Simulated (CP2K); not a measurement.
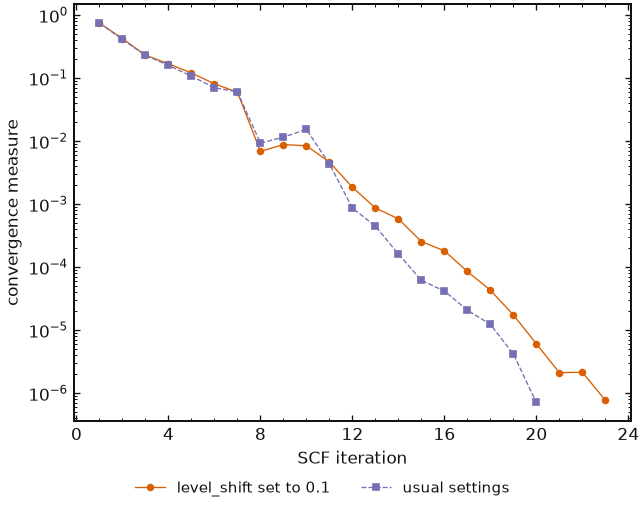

Two SCF runs that differ in one setting.
C2H3InS (SMILES C1=[CH][InH][S]1); CP2K 2026.2, RHF PM6.

How did each SCF end?

Answer. “usual settings” converged in 20 iterations. “level_shift set to 0.1” converged in 23 iterations. A level shift pushes the empty orbitals up, which shortens each step: safer, but slower. Both end at the same energy within 1 meV.

Timing: two timed runs behind this (inputs of 7 atoms) took 0.22 s of wall time each, on one thread of Arm Neoverse V2. The hosts were shared, so the times are rough.
